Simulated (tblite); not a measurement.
# Frequency calculation of C4H8N2O2Si2

C4H8N2O2Si2, SMILES C=Cc1nc([SiH2]O[SiH3])no1, computed with GFN2-xTB harmonic vibrations, gas phase (tblite 0.8.0).

It belongs to a series of runs on one base structure; here: SiH2 inserted into a C-O bond.

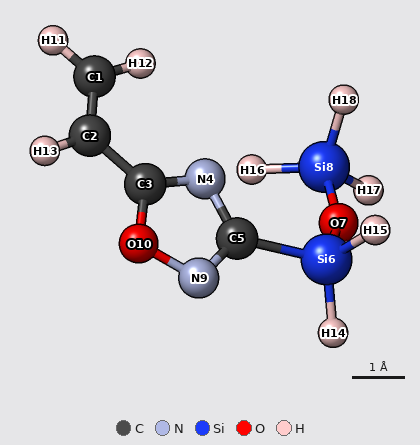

**Figure 1.** The structure (ball-and-stick view, seen at a tilt; atoms are numbered from 1 in the order of the input).

## Input
```
{"job": {"kind": "ir", "xc": "GFN2-xTB", "basis": "xTB"}, "charge": 0, "multiplicity": 1}
C      2.721180    -0.707333     1.679661
C      2.657741    -1.223074     0.458010
C      1.591139    -0.890814    -0.453212
N      0.585900    -0.085396    -0.250399
C     -0.111097    -0.139033    -1.420928
Si    -1.691962     0.841675    -1.707737
O     -2.435577     1.004279    -0.285730
Si    -2.531297     1.041350     1.340372
N      0.444772    -0.935840    -2.290139
O      1.556567    -1.436127    -1.679074
H      3.517099    -0.957494     2.358758
H      1.967075    -0.019457     2.022231
H      3.390047    -1.917629     0.072994
H     -2.597333     0.087142    -2.565181
H     -1.340203     2.178633    -2.183392
H     -1.973543    -0.199612     1.871505
H     -3.969221     1.153419     1.575871
H     -1.790046     2.211629     1.804744
```

The first line tells a small driver script what to run in tblite; the rest is the geometry in Å.

Launch command:
```bash
OMP_NUM_THREADS=1 python <driver script> task.json out
```

## The program's output
```
mode    cm-1     km/mol
  1      -5.3      0.32
  2      27.1      0.26
  3      37.1      0.09
  4      74.9      3.45
  5      99.7      3.00
  6     104.4      1.01
  7     126.8      2.16
  8     194.3      4.29
  9     248.9      3.57
 10     286.8      5.08
 11     428.8     25.01
 12     460.0     11.03
 13     513.9     86.29
 14     566.4     11.38
 15     574.2      1.11
 16     586.7      5.78
 17     597.4     75.03
 18     618.4     59.26
 19     684.7      9.97
 20     703.1      8.50
 21     741.2    341.88
 22     756.8    308.47
 23     760.4      6.18
 24     765.4    299.62
 25     777.1    308.76
 26     817.3    259.11
 27     903.5      9.08
 28     983.5     12.11
 29     985.9     77.19
 30    1010.0     29.07
 31    1024.3     12.56
 32    1078.2     33.14
 33    1094.1    496.02
 34    1179.1     35.50
 35    1266.3     19.10
 36    1306.4     53.58
 37    1377.3     15.94
 38    1468.7     24.18
 39    1544.0     43.80
 40    1665.7      4.25
 41    2259.2     29.47
 42    2265.1    365.77
 43    2267.7    627.43
 44    2284.6     56.27
 45    2308.2    266.60
 46    3087.1     11.54
 47    3113.3      2.05
 48    3150.0     20.02
```

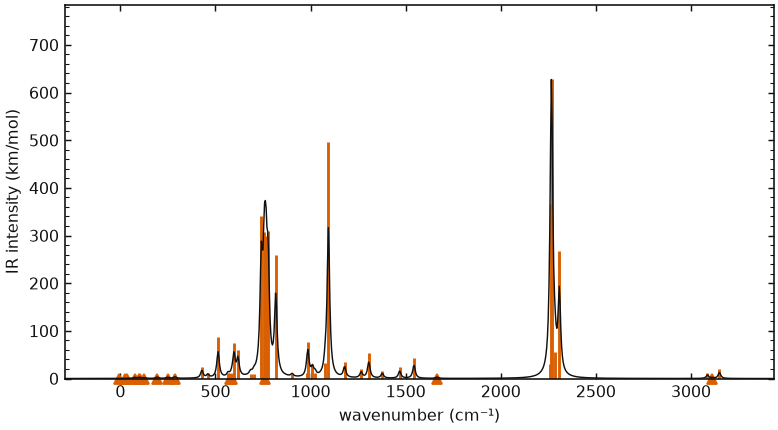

**Figure 2.** Harmonic infrared spectrum, unscaled: sticks (degenerate modes added up, dark ones marked on the axis) with a Lorentzian envelope of 16 cm⁻¹ full width, scaled to the tallest stick. 48 modes from 5i to 3150 cm⁻¹, none imaginary beyond the noise of the force constants (under 8i cm⁻¹). The strongest line is at 2268 cm⁻¹ (627 km/mol).

## Key numbers

| quantity | value |
| --- | --- |
| outcome | converged |
| total energy | −819.9974 eV |
| zero-point energy | 70.2970 kcal/mol |
| hardware | 1 CPU thread, shared host |
| wall time | 1.6 s |
| peak memory | 0.18 GiB |

Hardware used: one thread of Arm Neoverse N1. The machine was shared with other jobs.
